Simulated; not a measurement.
# Plane spacings at the Mg(0001) surface

A slab of four planes of Mg, cut to show its Mg(0001) face. The atoms were relaxed with PBE. Deeper planes are drawn paler.

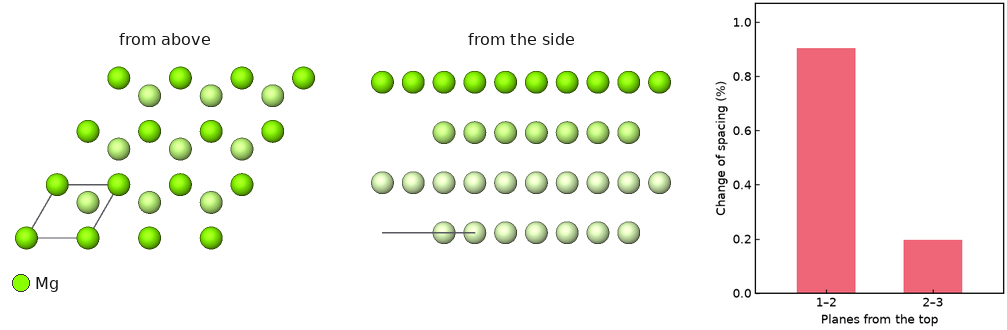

Before relaxing, all planes stood 2.607 Å apart, as in the crystal. The two lowest planes were held in place. The outermost spacing grows to 2.630 Å, by 0.9 %, and the one below it grows by 0.2 %. A surface atom has nine nearest neighbours, an atom inside the crystal twelve. The slab is thin and keeps the crystal's measured lattice constant in the plane, not the one that PBE would give, so the percentages describe this slab better than a thick crystal.

Cost of the run (relaxation of atoms, PBE, Mg, 4 atoms, k-mesh 12×12×1, cutoff 420 eV): 5.2 s of wall time on 4 threads of Arm Neoverse V1, shared host.
